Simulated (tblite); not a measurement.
## Run report: C2H10Cl2O2Si3, geometry relaxation (part 1 of 2)

System: C2H10Cl2O2Si3, SMILES CO[Si@H]([Si@H](C)Cl)[Si@H](O)Cl.
Method: GFN2-xTB geometry optimisation, gas phase (tblite 0.8.0).

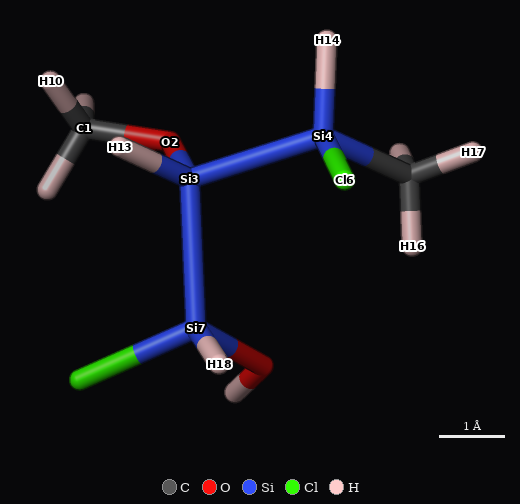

The starting structure (stick view, seen at a tilt; atoms are numbered from 1 in the order of the input).

Input
```
{"job": {"xc": "GFN2-xTB", "basis": "xTB", "kind": "relax"}, "charge": 0, "multiplicity": 1}
C     -1.121300     2.593100     0.775800
O     -0.203400     1.696600     0.188000
Si    -0.215700     0.086900     0.683700
Si     1.843500    -0.878300     0.395600
C      2.373300    -0.838000    -1.352700
Cl     1.820100    -2.832700     1.051500
Si    -1.630000    -1.180500    -0.641400
O     -1.311100    -0.976000    -2.251400
Cl    -3.559800    -0.537600    -0.452000
H     -0.990200     2.671000     1.864800
H     -2.164300     2.303000     0.548800
H     -0.959900     3.582400     0.344600
H     -0.643900     0.041900     2.122400
H      2.852300    -0.186500     1.248700
H      2.393900     0.198200    -1.739600
H      1.702500    -1.413600    -1.992200
H      3.381700    -1.247400    -1.476200
H     -1.605600    -2.630800    -0.298400
H     -1.972000    -0.442300    -2.728800
```

The first line tells a small driver script what to run in tblite; the rest is the geometry in Å.

Run on 1 CPU thread, shared host.

Run as:
```bash
OMP_NUM_THREADS=1 python <driver script> task.json out
```

Output
```
step      E/eV     max force
  0    -869.65437    2.009
  1    -869.77051    0.872
  2    -869.80995    0.465
  3    -869.84144    0.452
  4    -869.86739    0.463
  5    -869.89290    0.371
  6    -869.91630    0.387
  7    -869.94024    0.445
  8    -869.96048    0.300
  9    -869.97521    0.251
 10    -869.98327    0.191
 11    -869.98828    0.157
 12    -869.99395    0.185
 13    -870.00095    0.180
 14    -870.00784    0.184
 15    -870.01273    0.139
 16    -870.01561    0.133
 17    -870.01793    0.138
 18    -870.02111    0.142
 19    -870.02551    0.200
 20    -870.03060    0.209
 21    -870.03504    0.130
 22    -870.03834    0.118
 23    -870.04123    0.112
 24    -870.04440    0.158
 25    -870.04785    0.147
 26    -870.05136    0.147
 27    -870.05506    0.158
 28    -870.05936    0.160
 29    -870.06469    0.197
 30    -870.07031    0.173
 31    -870.07478    0.140
 32    -870.07817    0.107
 33    -870.08113    0.130
 34    -870.08354    0.163
 35    -870.08714    0.160
 36    -870.09217    0.115
 37    -870.09616    0.153
 38    -870.10008    0.163
 39    -870.10444    0.152
 40    -870.10845    0.241
 41    -870.11133    0.227
 42    -870.11420    0.146
 43    -870.11658    0.130
 44    -870.11864    0.124
 45    -870.12074    0.134
 46    -870.12296    0.109
 47    -870.12477    0.089
 48    -870.12623    0.074
 49    -870.12754    0.090
 50    -870.12861    0.081
 51    -870.12916    0.099
 52    -870.12943    0.127
 53    -870.12991    0.049
 54    -870.13022    0.034
 55    -870.13022    0.034
 56    -870.13031    0.030
 57    -870.13070    0.051
 58    -870.13091    0.065
 59    -870.13134    0.057
 60    -870.13164    0.041
 61    -870.13188    0.035
 62    -870.13210    0.049
 63    -870.13235    0.058
 64    -870.13260    0.047
 65    -870.13283    0.033
 66    -870.13306    0.039
 67    -870.13330    0.055
 68    -870.13355    0.055
 69    -870.13377    0.040
 70    -870.13396    0.030
 71    -870.13416    0.037
 72    -870.13437    0.048
 73    -870.13460    0.047
 74    -870.13484    0.043
 75    -870.13512    0.058
 76    -870.13545    0.057
 77    -870.13582    0.072
 78    -870.13617    0.071
 79    -870.13648    0.049
 80    -870.13680    0.051
 81    -870.13716    0.064
 82    -870.13748    0.053
 83    -870.13772    0.033
 84    -870.13790    0.036
 85    -870.13809    0.050
 86    -870.13834    0.072
 87    -870.13862    0.070
 88    -870.13885    0.044
 89    -870.13904    0.037
 90    -870.13923    0.040
 91    -870.13947    0.048
 92    -870.13974    0.047
 93    -870.13997    0.031
 94    -870.14013    0.029
 95    -870.14027    0.028
 96    -870.14046    0.044
 97    -870.14074    0.048
 98    -870.14104    0.051
 99    -870.14123    0.036
100    -870.14137    0.030
101    -870.14149    0.029
102    -870.14170    0.034
103    -870.14186    0.035
104    -870.14213    0.040
105    -870.14237    0.039
106    -870.14260    0.033
107    -870.14279    0.037
108    -870.14299    0.034
109    -870.14318    0.032
110    -870.14336    0.028
111    -870.14351    0.030
112    -870.14367    0.035
113    -870.14381    0.044
114    -870.14393    0.042
115    -870.14407    0.023
116    -870.14418    0.020
117    -870.14426    0.026
118    -870.14442    0.047
119    -870.14464    0.054
120    -870.14491    0.043
121    -870.14512    0.028
122    -870.14525    0.026
123    -870.14537    0.025
124    -870.14554    0.031
125    -870.14576    0.044
126    -870.14604    0.062
127    -870.14634    0.062
128    -870.14667    0.076
129    -870.14696    0.046
130    -870.14734    0.042
131    -870.14764    0.039
132    -870.14783    0.030
133    -870.14794    0.032
134    -870.14816    0.028
135    -870.14839    0.030
136    -870.14860    0.041
137    -870.14874    0.026
138    -870.14891    0.029
139    -870.14915    0.026
140    -870.14931    0.024
141    -870.14956    0.030
142    -870.14977    0.033
143    -870.14998    0.029
144    -870.15015    0.030
145    -870.15029    0.026
146    -870.15040    0.025
147    -870.15051    0.021
148    -870.15058    0.023
149    -870.15066    0.024
150    -870.15076    0.026
151    -870.15088    0.024
152    -870.15103    0.026
153    -870.15117    0.025
154    -870.15129    0.023
155    -870.15143    0.024
156    -870.15161    0.032
157    -870.15181    0.050
158    -870.15202    0.063
159    -870.15231    0.041
160    -870.15263    0.034
161    -870.15281    0.035
162    -870.15325    0.047
163    -870.15367    0.060
164    -870.15416    0.051
165    -870.15458    0.044
166    -870.15494    0.057
167    -870.15514    0.096
168    -870.15587    0.083
169    -870.15674    0.099
170    -870.15791    0.076
171    -870.15889    0.087
172    -870.15983    0.065
173    -870.16049    0.121
174    -870.16159    0.063
175    -870.16268    0.065
176    -870.16367    0.095
177    -870.16441    0.082
178    -870.16521    0.077
179    -870.16625    0.063
180    -870.16688    0.109
181    -870.16774    0.069
182    -870.16859    0.078
183    -870.16942    0.056
184    -870.17001    0.052
185    -870.17062    0.066
186    -870.17101    0.053
187    -870.17159    0.073
188    -870.17202    0.051
189    -870.17242    0.050
190    -870.17258    0.094
191    -870.17302    0.041
192    -870.17335    0.039
193    -870.17389    0.039
194    -870.17424    0.041
195    -870.17477    0.052
196    -870.17525    0.058
197    -870.17571    0.051
198    -870.17605    0.040
199    -870.17635    0.060
200    -870.17671    0.053
201    -870.17724    0.043
202    -870.17775    0.064
203    -870.17888    0.083
204    -870.18012    0.074
205    -870.18169    0.079
206    -870.18300    0.110
207    -870.18430    0.196
208    -870.18585    0.117
209    -870.18725    0.062
210    -870.18825    0.047
211    -870.18899    0.065
212    -870.18978    0.072
213    -870.19048    0.059
214    -870.19091    0.037
215    -870.19113    0.035
216    -870.19132    0.030
217    -870.19146    0.029
218    -870.19164    0.035
219    -870.19179    0.037
220    -870.19202    0.036
221    -870.19228    0.033
222    -870.19256    0.035
223    -870.19284    0.036
224    -870.19310    0.033
225    -870.19336    0.040
226    -870.19362    0.042
227    -870.19386    0.042
228    -870.19407    0.035
229    -870.19425    0.031
230    -870.19442    0.032
231    -870.19463    0.038
232    -870.19484    0.034
233    -870.19502    0.037
234    -870.19517    0.026
235    -870.19532    0.031
236    -870.19553    0.035
237    -870.19579    0.046
238    -870.19608    0.054
239    -870.19637    0.052
240    -870.19667    0.046
241    -870.19702    0.055
242    -870.19740    0.055
243    -870.19772    0.047
244    -870.19773    0.073
245    -870.19810    0.045
246    -870.19826    0.034
247    -870.19859    0.041
248    -870.19884    0.034
249    -870.19923    0.039
250    -870.19959    0.037
251    -870.19990    0.034
252    -870.20013    0.055
253    -870.20033    0.041
254    -870.20059    0.025
255    -870.20080    0.020
256    -870.20088    0.023
257    -870.20098    0.026
258    -870.20112    0.028
259    -870.20125    0.026
260    -870.20140    0.029
261    -870.20153    0.029
262    -870.20165    0.027
263    -870.20175    0.024
264    -870.20182    0.020
265    -870.20190    0.025
266    -870.20197    0.022
267    -870.20203    0.026
268    -870.20209    0.030
269    -870.20219    0.031
270    -870.20231    0.042
271    -870.20248    0.048
272    -870.20266    0.044
273    -870.20278    0.034
274    -870.20285    0.021
275    -870.20292    0.018
276    -870.20300    0.025
277    -870.20309    0.023
278    -870.20315    0.017
279    -870.20319    0.014
280    -870.20322    0.015
281    -870.20325    0.015
282    -870.20329    0.013
283    -870.20332    0.010
284    -870.20335    0.017
285    -870.20338    0.019
286    -870.20342    0.015
287    -870.20345    0.011
288    -870.20349    0.012
289    -870.20352    0.014
290    -870.20356    0.015
291    -870.20360    0.017
292    -870.20366    0.020
293    -870.20372    0.022
294    -870.20378    0.020
295    -870.20383    0.016
296    -870.20387    0.018
297    -870.20391    0.014
298    -870.20394    0.016
299    -870.20398    0.015
300    -870.20402    0.012
301    -870.20406    0.016
302    -870.20409    0.019
303    -870.20412    0.016
304    -870.20416    0.021
305    -870.20420    0.022
306    -870.20424    0.022
307    -870.20428    0.022
308    -870.20432    0.014
309    -870.20435    0.014
310    -870.20437    0.012
311    -870.20440    0.014
312    -870.20442    0.011
313    -870.20445    0.011
314    -870.20447    0.013
315    -870.20449    0.013
316    -870.20451    0.011
317    -870.20453    0.008
318    -870.20454    0.007
319    -870.20455    0.010
320    -870.20457    0.010
321    -870.20458    0.011
322    -870.20459    0.008
323    -870.20459    0.005
324    -870.20460    0.004
```

Trajectory as extended XYZ (Å, eV, eV/Å), 12 frames, from step=0 to step=324
```
19
Properties=species:S:1:pos:R:3:forces:R:3 step=0 energy=-869.65437
C    -1.1213    2.5931    0.7758   -0.2670   0.1990  -0.2670
O    -0.2034    1.6966    0.1880   -0.2570  -0.9130   0.9550
Si   -0.2157    0.0869    0.6837   -0.1470   0.4960  -0.1640
Si    1.8435   -0.8783    0.3956    0.0130   0.3150   1.9840
C     2.3733   -0.8380   -1.3527    0.7300   0.3240  -1.7050
Cl    1.8201   -2.8327    1.0515   -0.0340   0.4020  -0.1520
Si   -1.6300   -1.1805   -0.6414   -0.1080  -0.1880  -0.1620
O    -1.3111   -0.9760   -2.2514   -0.7070   0.2970   0.3090
Cl   -3.5598   -0.5376   -0.4520   -0.2150  -0.0640   0.0340
H    -0.9902    2.6710    1.8648   -0.0230  -0.1810  -0.3070
H    -2.1643    2.3030    0.5488    0.4140   0.0020   0.1820
H    -0.9599    3.5824    0.3446    0.1260  -0.0330  -0.0520
H    -0.6439    0.0419    2.1224    0.0460   0.0840  -0.3780
H     2.8523   -0.1865    1.2487   -0.0190  -0.2880  -0.1910
H     2.3939    0.1982   -1.7396   -0.0270  -0.5730   0.1830
H     1.7025   -1.4136   -1.9922    0.0820   0.0810   0.0020
H     3.3817   -1.2474   -1.4762   -0.1940   0.0650  -0.1160
H    -1.6056   -2.6308   -0.2984   -0.0630   0.4570  -0.3300
H    -1.9720   -0.4423   -2.7288    0.6490  -0.4820   0.1760
19
Properties=species:S:1:pos:R:3:forces:R:3 step=29 energy=-870.06469
C    -1.0669    2.5764    0.7437    0.0260  -0.0560   0.0020
O    -0.1342    1.5467    0.5751   -0.0010  -0.0130   0.0510
Si   -0.2741   -0.0622    0.7910   -0.0930   0.0180   0.1220
Si    1.9086   -0.7092    0.4290   -0.1440   0.0060  -0.0740
C     2.4258   -0.7692   -1.4027    0.0240  -0.0290   0.0310
Cl    1.8721   -2.6478    1.0703    0.0950  -0.0640   0.0280
Si   -1.8156   -1.1686   -0.5639    0.1620   0.1030   0.0430
O    -1.3274   -0.8861   -2.0929    0.0320   0.0600  -0.0680
Cl   -3.7500   -0.5310   -0.4531   -0.1440   0.0790   0.0280
H    -1.1536    2.8467    1.7994    0.0310  -0.0800  -0.0140
H    -2.0499    2.2702    0.3836   -0.0160   0.0630  -0.0540
H    -0.7152    3.4485    0.1892   -0.0530  -0.0560  -0.0310
H    -0.7511   -0.3240    2.1781    0.0570   0.0440  -0.0500
H     3.0080   -0.0650    1.1568    0.0420   0.0050   0.0650
H     2.4946    0.2305   -1.8228    0.0030  -0.0640  -0.0270
H     1.7195   -1.3416   -2.0007   -0.0350   0.0760   0.0390
H     3.3943   -1.2512   -1.5086    0.0450   0.0400  -0.0570
H    -1.9005   -2.6175   -0.4048   -0.0190  -0.0540  -0.0140
H    -1.8944   -0.5366   -2.7756   -0.0100  -0.0780  -0.0210
19
Properties=species:S:1:pos:R:3:forces:R:3 step=58 energy=-870.13091
C    -1.0528    2.5051    0.6990   -0.0030  -0.0020  -0.0020
O    -0.1001    1.4843    0.6525    0.0210  -0.0070  -0.0050
Si   -0.2718   -0.1199    0.8480    0.0110  -0.0190  -0.0060
Si    1.9191   -0.7297    0.4514    0.0220   0.0590   0.0140
C     2.4060   -0.7426   -1.3900    0.0020   0.0040  -0.0140
Cl    2.1062   -2.6630    1.0798   -0.0140  -0.0350   0.0240
Si   -1.8727   -1.0663   -0.5437   -0.0070  -0.0170  -0.0080
O    -1.3389   -0.6575   -2.0280    0.0240  -0.0070   0.0300
Cl   -3.7922   -0.3611   -0.3767    0.0210   0.0150   0.0100
H    -1.2343    2.8001    1.7345   -0.0130  -0.0110   0.0030
H    -1.9966    2.1863    0.2536    0.0010   0.0030  -0.0150
H    -0.6620    3.3605    0.1467   -0.0070  -0.0010  -0.0020
H    -0.7308   -0.3922    2.2324   -0.0100  -0.0040   0.0060
H     2.9786   -0.0120    1.1830   -0.0160  -0.0160  -0.0140
H     2.4839    0.2635   -1.7892   -0.0070   0.0160   0.0070
H     1.6627   -1.2709   -1.9819   -0.0150  -0.0020  -0.0050
H     3.3609   -1.2378   -1.5470    0.0090   0.0030  -0.0090
H    -2.0457   -2.5220   -0.5014   -0.0070   0.0200   0.0080
H    -1.8295   -0.8156   -2.8316   -0.0130   0.0000  -0.0210
```

Cost: the GFN2-xTB geometry optimisation behind this (19 atoms in its input) took 7.6 s on one thread of Arm Neoverse N1. The machine was shared with other jobs, which can slow a run.
